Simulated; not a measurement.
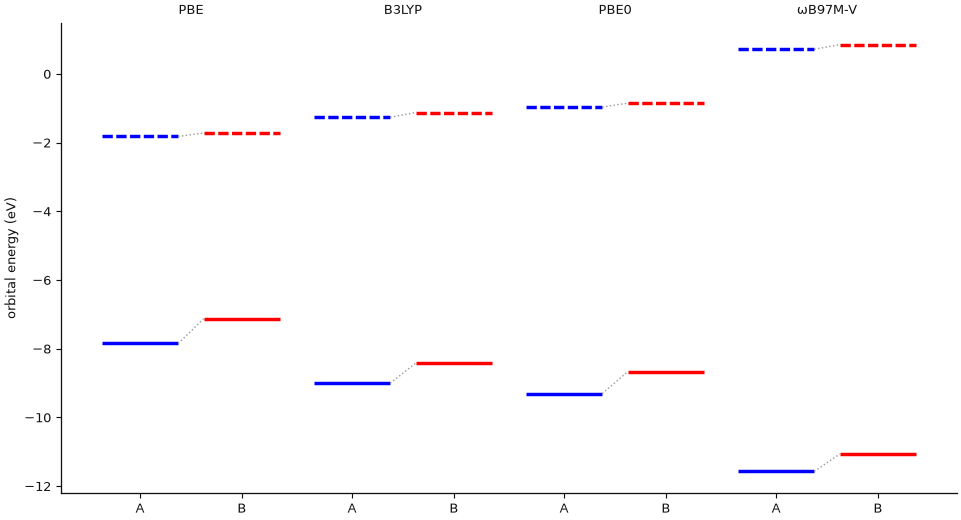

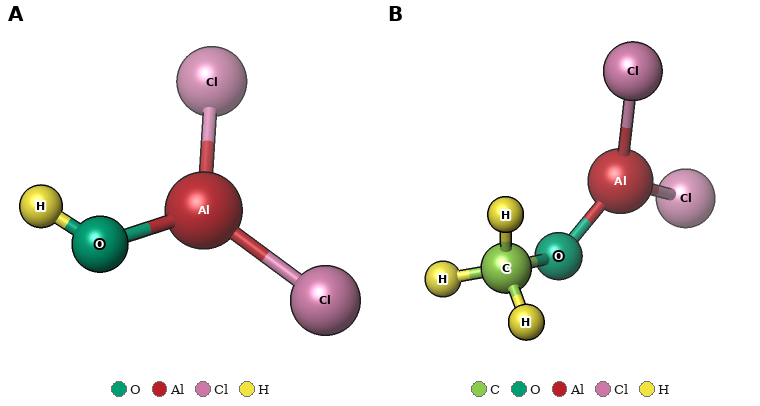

One change: A, AlHOCl₂ (SMILES [OH][Al]([Cl])[Cl]), becomes B, CH₃AlCl₂O (SMILES C[O][Al]([Cl])[Cl]). H on O is replaced by CH₃. HOMO (solid) and LUMO (dashed) computed in def2-TZVPP at PBE0-D4/def2-TZVP geometries, both minima by their frequencies, gas phase. Empty levels above zero depend strongly on the basis.

What does the change do to HOMO and LUMO?

Answer. PBE: the HOMO rises by 0.72 eV, the LUMO rises by 0.10 eV, and the separation goes from 6.03 to 5.41 eV. B3LYP: the HOMO rises by 0.58 eV, the LUMO rises by 0.14 eV, and the separation goes from 7.74 to 7.30 eV. PBE0: the HOMO rises by 0.64 eV, the LUMO rises by 0.12 eV, and the separation goes from 8.34 to 7.82 eV. ωB97M-V: the HOMO rises by 0.51 eV, the LUMO rises by 0.14 eV, and the separation goes from 12.29 to 11.92 eV.

Do the functionals agree on the effect?

Answer. They agree on the direction for both levels; the HOMO shift lies between 0.51 and 0.72 eV and the LUMO shift between 0.10 and 0.14 eV, while the separations themselves differ by up to 6.5 eV between functionals.

Caveats: one conformer of each flexible molecule.
